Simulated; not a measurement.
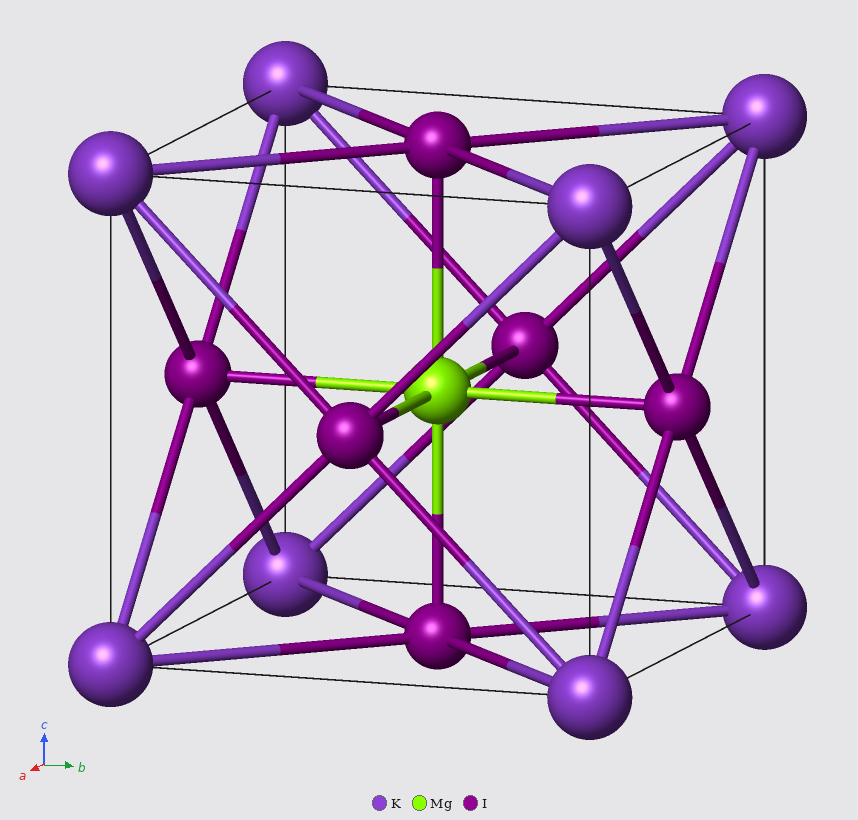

Ball-and-stick drawing of the structure, looking slightly off an axis. One conventional unit cell is framed, with atoms on its boundary repeated.

KMgI₃, space group P4/mmm (No. 123), a = 5.814 Å, b = 5.814 Å, c = 5.698 Å, α = 90.00°, β = 90.00°, γ = 90.00°. Its origin is a structure type filled with these elements by a generator (whether the compound takes this form wasn't checked). The cell was then strained or its atoms displaced on purpose. The program was used for an electronic-structure calculation on it.

This one geometry was computed with an electronic-structure code (DFT, plane waves, PAW) at three levels of theory: HSE06, r2SCAN and PBE. It was relaxed with r2SCAN and then strained.

Q: How does the band gap change with the level of theory?

A: PBE: a gap of 1.24 eV, indirect; r2SCAN: a gap of 1.88 eV, indirect; HSE06: a gap of 2.14 eV, indirect.

Q: Collect the results in a table.

A:
| level | cutoff (eV) | k-mesh of the run's cell | gap (eV) | pressure (GPa) |
| --- | --- | --- | --- | --- |
| HSE06 | 420 | 4×4×4 | 2.14 | 0.4 |
| r2SCAN | 500 | 4×4×4 | 1.88 | 0.5 |
| PBE | 420 | 4×4×4 | 1.24 | 0.9 |

Gaps are taken on the k-mesh, the band path or extra points of each run.

Wall time of the runs with 5 atoms in the input: PBE single point, 3.5 s; r2SCAN single point, 7.8 s; HSE06 single point, 2.5 min. They ran on 4 threads of Arm Neoverse V1. Each time covers all that its run computed. The hosts were shared, and the program was a development build.
